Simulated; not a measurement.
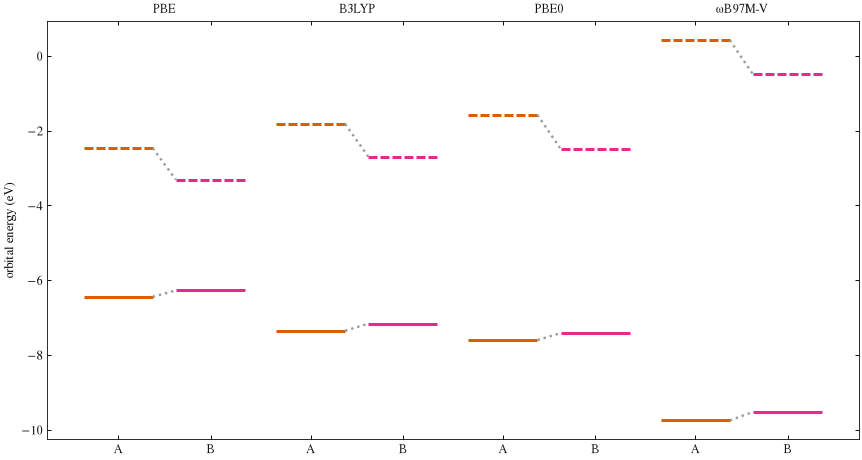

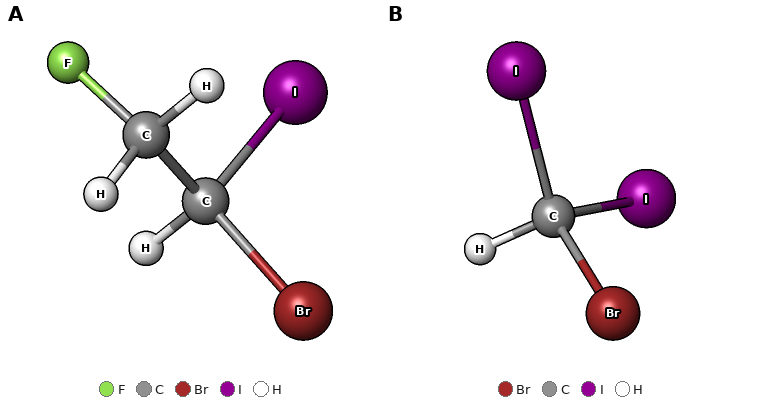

One change: A, C₂H₃BrFI (SMILES FC[C@H](Br)I), becomes B, CHBrI₂ (SMILES BrC(I)I). CH₂F (bound through C) on C is replaced by I. HOMO (solid) and LUMO (dashed) computed in def2-TZVPP at PBE0-D4/def2-TZVP geometries, both minima by their frequencies, gas phase. Empty levels above zero depend strongly on the basis.

Q: What does the change do to HOMO and LUMO?

A: PBE: the HOMO rises by 0.17 eV, the LUMO falls by 0.85 eV, and the separation goes from 3.98 to 2.96 eV. B3LYP: the HOMO rises by 0.19 eV, the LUMO falls by 0.87 eV, and the separation goes from 5.53 to 4.47 eV. PBE0: the HOMO rises by 0.19 eV, the LUMO falls by 0.91 eV, and the separation goes from 6.02 to 4.93 eV. ωB97M-V: the HOMO rises by 0.23 eV, the LUMO falls by 0.91 eV, and the separation goes from 10.17 to 9.04 eV.

Q: Do the functionals agree on the effect?

A: They agree on the direction for both levels; the HOMO shift lies between 0.17 and 0.23 eV and the LUMO shift between −0.91 and −0.85 eV, while the separations themselves differ by up to 6.2 eV between functionals.

Caveats: core potentials past krypton; spin-orbit coupling is left out, and with I it can shift these values; one conformer of each flexible molecule.
